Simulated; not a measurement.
Single-point calculation of GaSbN₂

- system: GaSbN₂ (slab, 4 atoms in the cell)
- method: DFT PBE+D3(BJ), scalar-relativistic, plane waves, PAW, PAW set soft_1, no spin polarisation

Figures and captions count atoms from 1; the log counts them from 0 in places.

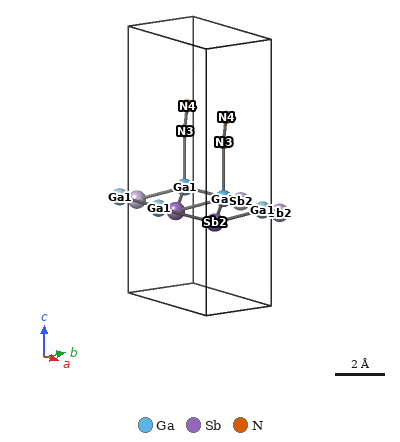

Figure 1. The structure as given in the input (ball-and-stick view of the 2 × 1 repeat of the cell, with the vacuum cut short, seen slightly off an axis; neighbours outside the cell are drawn fainter; atoms are numbered from 1 in the order of the input). An atom can appear more than once, as a periodic image. Near neighbours in the periodic cell (some may lie outside the picture): Ga has 1 N at 2.34 Å and 3 Sb at 2.61 Å; Sb has 3 Ga at 2.61 Å; N has 1 Ga at 2.34 Å and 1 N at 1.12 Å; N has 1 N at 1.12 Å.

Input
```yaml
crystal:
  lattice:
    - [4.3491655207, 0.0, 0.0]
    - [-2.1745827604, 3.7664878262, 0.0]
    - [0.0, 0.0, 18.7051453226]
  atoms:
    - { symbol: Ga, position: [0.3333333333, 0.6666666667, 0.2515428371] }
    - { symbol: Sb, position: [0.6666666667, 0.3333333333, 0.2138449037] }
    - { symbol: "N", position: [0.3333333333, 0.6666666667, 0.3766421057] }
    - { symbol: "N", position: [0.3999845861, 0.6666666667, 0.434478434] }
basis:
  ecutwfc: 420
kpoints:
  mp_grid: { grid: [6, 6, 1] }
hamiltonian:
  xc: pbe
  pseudopotentials: { kind: paw, paw: { folder: soft_1 } }
  dispersion: d3bj
scf:
  occupations: { method: gaussian, width: 0.05 }
output:
  forces: true
  eigenvalues: true
  write_density: true
  write_potential: true
  elf: true
  volumetric_format: npy
efield:
  axis: 3
  dipole_correction: true
  ramp_width: 0.04
```

Machine: 1 thread of Arm Neoverse V1, 24 GiB of memory available, shared host.

Run as:
```bash
dft run input.yaml --threads 1 --pin off --max-ram 3072MiB --backend cpu --events-out ev --progress --plain --runs-dir out
```

Output
```
Engine: dft, aarch64-unknown-linux-gnu
Pseudopotentials: kind: paw
Pseudopotential: Ga, paw, valence charge 13, recommended cutoff 420 eV (normal), [file]
Pseudopotential: Sb, paw, valence charge 15, recommended cutoff 420 eV (normal), [file]
Pseudopotential: N, paw, valence charge 5, recommended cutoff 420 eV (normal), [file]
Functional definition: PBE
  parameter kappa = 0.804
  parameter beta = 0.06672455060314922
  exchange = pbe_x(kappa = kappa, mu = beta*pi^2/3)
  correlation = pbe_c(beta = beta)
Crystal: 4 atoms, lattice volume = 306.410 Å³
Basis set: ecut = 420 eV, 6021 PW (Γ), exchange–correlation on 60×60×256 points (8 copies of the dense FFT grid, shifted against one another)
Bands: 23, of which v1, the nominal top of the filled ones, is band 19 counted from 1 (18 counted from 0)
Symmetry: 1 space group operations
Space group: P1 (ITA 1), of the structure as read, at distance tolerance 6.7e-5 Å
k-points: 20 of 36 (time reversal used)
Non-local potential: Ga, projectors of the file, l = 0: 2, l = 1: 2, l = 2: 3, l = 3: 1
Non-local potential: Sb, projectors of the file, l = 0: 2, l = 1: 2, l = 2: 2, l = 3: 1
Non-local potential: N, projectors of the file, l = 0: 2, l = 1: 2, l = 2: 1
PAW form: soft (Blöchl's): semilocal exchange-correlation on the pseudo side does not see the compensation charge
PAW one-centre angular grid: Ga, 590 points (default); XC on 64 Gauss nodes
PAW one-centre angular grid: Sb, 590 points (default); XC on 64 Gauss nodes
PAW one-centre angular grid: N, 110 points (default); XC on 64 Gauss nodes
Initial density: superposition of atomic densities (neutral atoms: chi_scale 0, normalization atom)
Initial wavefunctions: pseudopotential atomic-orbital guess
Functional: x = pbe(κ = 0.804, μ = 0.2195149727645171), c = pbe(β = 0.06672455060314922)
SCF iter   1: F=—  HF=-11036.179790 eV  |F-HF|=—  |Δ(HF+E_count)|=         —  Δρ=3.50e-2  dr2=2.39e0  ethr=3.10e-3  p=0.000 e·Å  D=1.21e-6 V/Å  ΔV_dip=-0.00 eV  dr2_dipole=6.54e-2  V_vac-E_F(+/−)=5.52/5.52 eV  ⟨swp⟩=7.5  Hψ=2507  notcnv=0
efield: sawtooth ramp at fractional position 0.8042 (placed from the atoms, in the widest stretch of the axis that holds none; the zero of the levels goes with the place), width 0.0400; the density the first Hamiltonian is built on has a dipole p = 0.000 e·Å; the dipole correction subtracts the counter field D = 1.21e-6 V/Å, which shifts the + side's vacuum level by -0.00 eV against the − side's; the planar-averaged density in the ramp window peaks in size at 2.5e-6 e/Å³
preconditioner: auto → Resta (q_TF=auto, 1.927 Å⁻¹)  ε∞=1.9  [insulator: Δε(μ)=0.973 eV  Ē_g=11.521 eV  σ=0.050 eV  W_gap=1.00  n_scr=40 (ndim 8)  ℏωp=10.8 eV  f_vac=0.626  D(μ)=0.00/eV (n_scr^D=0)  ε∞_Penn≈1.9  vacuum switching on, ρ_ref=9.6e-3 e/Å³]
SCF iter   2: F=—  HF=-11035.503473 eV  |F-HF|=—  |Δ(HF+E_count)|=   6.76e-1  Δρ=1.55e-2  dr2=4.62e-1  ethr=3.10e-3  p=0.138 e·Å  D=8.13e-2 V/Å  ΔV_dip=-1.52 eV  dr2_dipole=3.09e-2  V_vac-E_F(+/−)=4.10/5.62 eV  ⟨swp⟩=2.9  Hψ=1045  notcnv=0
SCF iter   3: F=—  HF=-11035.493972 eV  |F-HF|=—  |Δ(HF+E_count)|=   9.50e-3  Δρ=8.47e-3  dr2=5.03e-1  ethr=1.22e-3  p=-0.000 e·Å  D=-1.74e-4 V/Å  ΔV_dip=0.00 eV  dr2_dipole=1.41e-1  V_vac-E_F(+/−)=4.76/4.76 eV  ⟨swp⟩=3.6  Hψ=1042  notcnv=0
SCF iter   4: F=—  HF=-11035.396896 eV  |F-HF|=—  |Δ(HF+E_count)|=   9.71e-2  Δρ=3.06e-3  dr2=2.74e-2  ethr=1.22e-3  p=0.113 e·Å  D=6.69e-2 V/Å  ΔV_dip=-1.25 eV  dr2_dipole=2.94e-3  V_vac-E_F(+/−)=3.79/5.04 eV  ⟨swp⟩=3.0  Hψ=736  notcnv=0
SCF iter   5: F=—  HF=-11035.396176 eV  |F-HF|=—  |Δ(HF+E_count)|=   7.19e-4  Δρ=2.10e-3  dr2=1.56e-2  ethr=7.22e-5  p=0.098 e·Å  D=5.81e-2 V/Å  ΔV_dip=-1.09 eV  dr2_dipole=5.62e-6  V_vac-E_F(+/−)=3.91/4.99 eV  ⟨swp⟩=2.0  Hψ=818  notcnv=0
SCF iter   6: F=—  HF=-11035.393825 eV  |F-HF|=—  |Δ(HF+E_count)|=   2.35e-3  Δρ=5.15e-4  dr2=5.00e-4  ethr=4.11e-5  p=0.096 e·Å  D=5.66e-2 V/Å  ΔV_dip=-1.06 eV  dr2_dipole=5.38e-7  V_vac-E_F(+/−)=3.89/4.95 eV  ⟨swp⟩=2.0  Hψ=777  notcnv=0
SCF iter   7: F=—  HF=-11035.393992 eV  |F-HF|=—  |Δ(HF+E_count)|=   1.67e-4  Δρ=1.37e-4  dr2=4.23e-5  ethr=1.32e-6  p=0.095 e·Å  D=5.59e-2 V/Å  ΔV_dip=-1.05 eV  dr2_dipole=1.16e-6  V_vac-E_F(+/−)=3.89/4.94 eV  ⟨swp⟩=2.0  Hψ=714  notcnv=0
SCF iter   8: F=—  HF=-11035.394087 eV  |F-HF|=—  |Δ(HF+E_count)|=   9.48e-5  Δρ=3.96e-5  dr2=5.75e-6  ethr=1.11e-7  p=0.094 e·Å  D=5.56e-2 V/Å  ΔV_dip=-1.04 eV  dr2_dipole=3.88e-7  V_vac-E_F(+/−)=3.90/4.94 eV  ⟨swp⟩=2.0  Hψ=720  notcnv=0
SCF iter   9: F=—  HF=-11035.394090 eV  |F-HF|=—  |Δ(HF+E_count)|=   3.32e-6  Δρ=1.31e-5  dr2=7.24e-7  ethr=1.51e-8  p=0.094 e·Å  D=5.57e-2 V/Å  ΔV_dip=-1.04 eV  dr2_dipole=6.79e-8  V_vac-E_F(+/−)=3.90/4.94 eV  ⟨swp⟩=2.1  Hψ=699  notcnv=0
SCF iter  10: F=-11035.394091 eV  HF=-11035.394091 eV  |F-HF|=1.88e-8  |Δ(HF+E_count)|=   4.12e-7  Δρ=2.64e-6  dr2=3.49e-8  ethr=2.63e-10  p=0.094 e·Å  D=5.56e-2 V/Å  ΔV_dip=-1.04 eV  dr2_dipole=1.74e-9  V_vac-E_F(+/−)=3.90/4.94 eV  ⟨swp⟩=8.3  Hψ=3715  notcnv=0
SCF 1 converged in 10 iterations: F = -11035.394091 eV  dr2 = 3.49e-8
  greatest PAW one-centre occupation: 0.995 electrons in one spin orbital (limit 2), on the Sb atom at site 1 (counted from 0), in its partial waves of l = 2
```

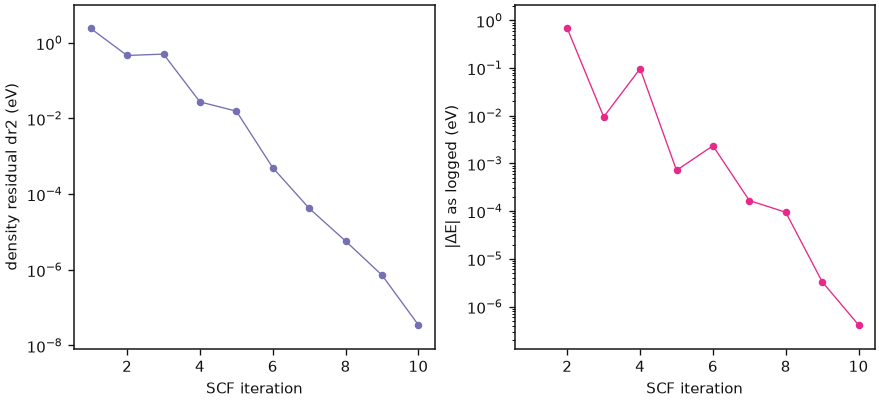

Figure 2. Convergence of the self-consistent field: density residual dr2 and size of the energy change against the SCF iteration. The residual falls almost steadily, with no more than small rises.

```
WARN: The output density's exchange-correlation potential varies sharply where the density is thin. Do not read a vacuum level from v_tot or v_xc, or from such a field of the output density. On a cell that repeats whose density bears no net charge and no dipole along the vacuum's axis use v_es (v_loc + v_h of the components); under efield.dipole_correction with no amplitude use v_es + v_field, which holds any external_charges[].barrier, or the levels of the report's work_function block, which leave it out; under a non-zero efield.amplitude the vacuum is tilted and has no level; on a cell that repeats and bears such a dipole with no correction it is tilted too, and efield.dipole_correction with no amplitude gives each side of its ramp a level where efield: is served; in a cell that repeats whose density bears a net charge (total_charge, or a fill off its count) it is curved and has none; of a slab under crystal.periodic whose density bears no net charge use v_es, which has a level on each side, short of where the two are joined; of another it falls or rises all the way out and has none; of a slab beside external_charges read slab_vacuum_level instead, which it has where they leave it neutral. The grid or the basis barely resolves most such structure, and the values can differ between equally converged runs; as a rule a tighter scf.convergence.dr2_threshold does not remove it. Where the density itself ripples (under the LDA too) a higher basis.ecutwfc lessens it. The files hold the spikes' plane waves up to the density's cutoff. Files: v_tot_of_output_density and the like, and their columns of v_z.tsv (output.write_potential); v_xc_of_output_density and the like, and their columns of v_comp_z.tsv (output.write_potential_components). Measured: with its Gaussian average of σ = 0.25 Å subtracted twice, the exchange-correlation potential is over 0.1 eV at 479 of the grid points where the equally averaged density (valence and model cores) is under 1e-3 e/Å³, and 1.21 eV at the most among them, at an averaged density of 8.3e-4 e/Å³. The input density's (outcome.potential() and, of a run that writes arrays, v_tot and v_xc) is over 0.1 eV, so measured, at 484 points of its own thin density, 1.21 eV at the most. See output.write_potential in the manual, Limitations
SCF converged after 10 iterations
Free energy (F): -11035.394091 eV
Harris-Foulkes:  -11035.394091 eV  (|F-HF|=1.88e-8)
Internal energy: -11035.394091 eV  (E = F + TS)
E sigma→0 (E₀):  -11035.394091 eV
Fermi energy:    -1.351159 eV
Dipole field:    D = 0.055683 V/Å  (p = 0.094289 e·Å, saw-weighted, corrected)
Work function:   Φ+ = 3.8979 eV   Φ− = 4.9394 eV
Levels:          The Fermi level and band energies are counted from a zero that moves with the ramp; work functions are not
--- Per-component energies (eV) ---
  E_band       = -635.653172
  E_kinetic    = 519.519998
  E_local      = -17348.926052  (includes V_loc(G=0)·N_el)
  E_nonlocal   = 369.744165
  E_hartree    = 8456.280100
  E_xc         = -274.398213
  E_vxc        = -288.009309  (∫ρ·V_xc dr)
  E_paw        = -6789.923024  (= ΣΔE_a)
  E_vpaw       = -802.397068  (= ΣTr[D̂ρ^β])
  E_aug_tail   = 0.001571  (compensation charges beyond the density's cutoff)
  E_efield     = 0.002625  (sawtooth field / dipole correction)
  E_vefield    = 1.864220  (∫n·V_field dr)
  E_ewald      = 4032.741859
  E_disp       = -0.437119  (pairwise vdW)
  E_smearing   = -0.000000  (= −TS)
  E_closure    = 0.000000  (closes the sum)
  Σ components = -11035.394091   (vs F -11035.394091, Δ=0.00e0)
--- Forces (eV/Å), atoms counted from 1 ---
  atom   1  Ga    -0.00763652    -0.00117746    -0.12804583
  atom   2  Sb    -0.04613013    -0.00591916    -0.27742651
  atom   3  N      0.45098277     0.00502387     1.79620973
  atom   4  N     -0.39718017     0.00207260    -1.39068006
  max |Σ_I F_I| component: 5.73e-5 eV/Å
--- Band table (eV; the first three rows and the last of 20) ---
  k-point 0: bands = ["-29.7335", "-29.7318", "-29.6454", "-29.6444", "-29.6314", "-25.7837", "-16.4781", "-16.3818", "-16.3786", "-16.3034", "-16.3010", "-12.4618", "-11.2891", "-9.2804", "-9.2666", "-8.6162", "-3.5199", "-1.8279", "-1.8237", "-0.8791", "-0.1097", "-0.0385", "1.9085"]
  k-point 1: bands = ["-29.7334", "-29.7311", "-29.6455", "-29.6447", "-29.6307", "-25.7814", "-16.4734", "-16.3850", "-16.3800", "-16.3054", "-16.2973", "-12.3588", "-11.1435", "-9.3220", "-9.2915", "-8.5957", "-4.2652", "-2.8758", "-2.2633", "-0.2473", "-0.1554", "0.5987", "2.1607"]
  k-point 2: bands = ["-29.7336", "-29.7292", "-29.6459", "-29.6451", "-29.6294", "-25.7769", "-16.4636", "-16.3935", "-16.3813", "-16.3113", "-16.2878", "-12.1817", "-10.6638", "-9.4197", "-9.3153", "-8.6089", "-6.1467", "-2.8995", "-2.5346", "-0.4214", "-0.1971", "0.3863", "1.8871"]
  k-point 19: bands = ["-29.7343", "-29.7276", "-29.6467", "-29.6445", "-29.6288", "-25.7745", "-16.4583", "-16.3997", "-16.3809", "-16.3132", "-16.2837", "-12.1179", "-10.1993", "-9.5060", "-9.3184", "-8.6950", "-7.0231", "-3.1502", "-2.1612", "-0.5486", "-0.1586", "0.1071", "1.3390"]
```

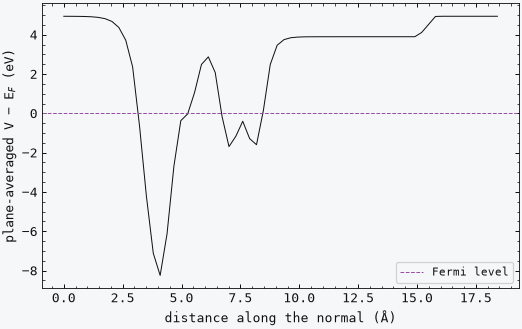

Figure 3. Plane average of the electrostatic potential energy of an electron across the cell, from the Fermi level. The vacuum level lies 3.90 eV above the Fermi level on the upper side and 4.94 eV on the lower.

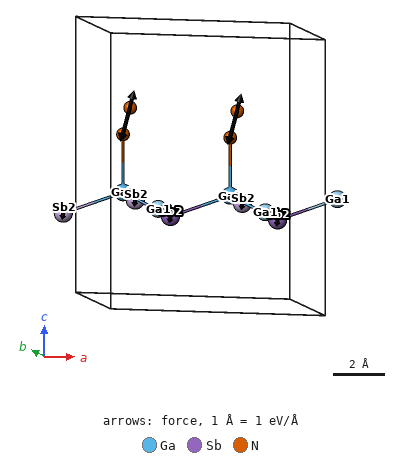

Figure 4. Forces on the atoms as black arrows (ball-and-stick view of the 2 × 1 repeat of the cell, with the vacuum cut short, seen slightly off an axis; neighbours outside the cell are drawn fainter; atoms are numbered from 1 in the order of the input); the smallest are left out. The largest act on N3 (1.85 eV/Å); N4 (1.45 eV/Å). The geometry is not a stationary point of this energy.

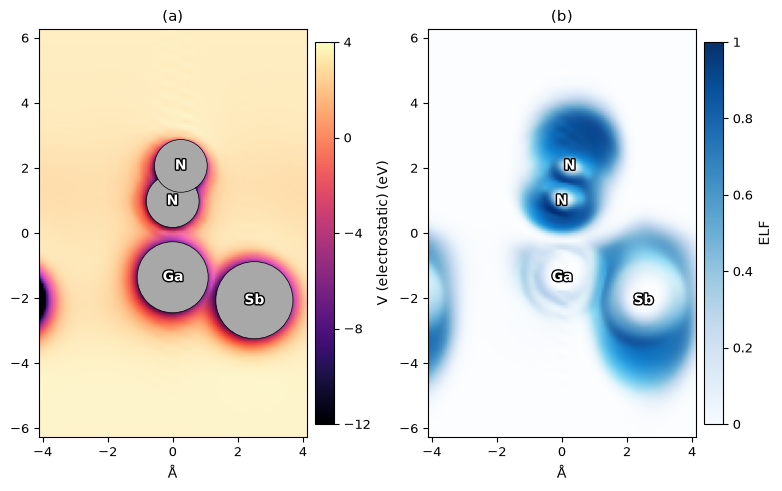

Figure 5. (a) electrostatic potential energy of an electron; (b) ELF on the (110) plane of the calculation cell, a cut from vacuum to vacuum. Grey discs, where drawn, cover atomic cores. Atoms in the plane: Ga, Sb and N. N–N (1.12 Å): the ELF peaks at about 0.85 between the atoms (inside overlapping PAW spheres, so only a guide) (a multiple bond by its length, whose ELF region spreads away from the axis). Ga–Sb (2.61 Å): the ELF peaks at about 0.70 between the atoms. In a PAW calculation such maps are meaningful between the atoms, not at the nuclei.

Summary

```csv
quantity,value
outcome,converged
electrons treated,38
free energy,−11035.3941 eV
"work function, top face",3.90 eV
"work function, bottom face",4.94 eV
Fermi energy,−1.351 eV
gap on the k-point mesh,0.94 eV
work function (upper face),3.90 eV
largest force (length of the vector),1.852 eV/Å
wall time,20 s
peak memory,0.47 GiB
```

Remarks

The program warns: the exchange-correlation potential is rough where the density is thin.
